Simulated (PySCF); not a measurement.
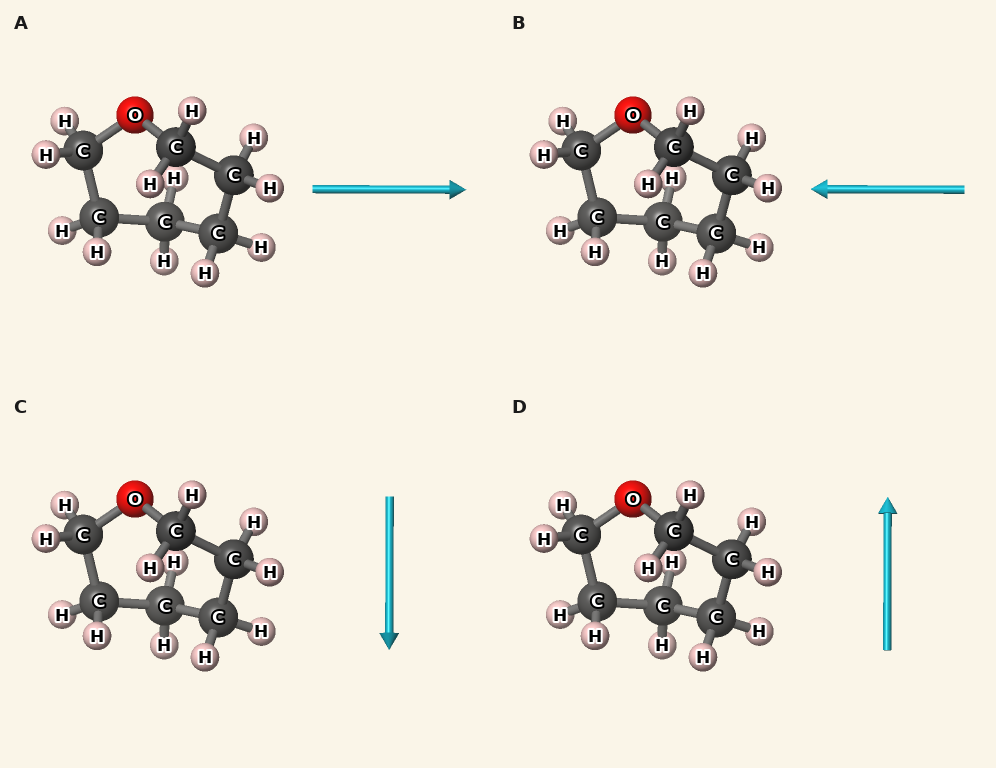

The same molecule four times, each with an arrow. Computed geometry: GFN2-xTB optimisation. No frequency run is at hand to confirm it as a minimum. Level of theory: ωB97X-D/def2-SVPD, gas phase (PySCF 2.14.0).

Question: Which arrow points along the dipole moment, from the negative to the positive end?

Answer: C. The dipole moment is 1.42 D.

Timing: the TDDFT wB97X-D/def2-SVPD run behind this (19 atoms in its input) took 60 s on one thread (processor not recorded).
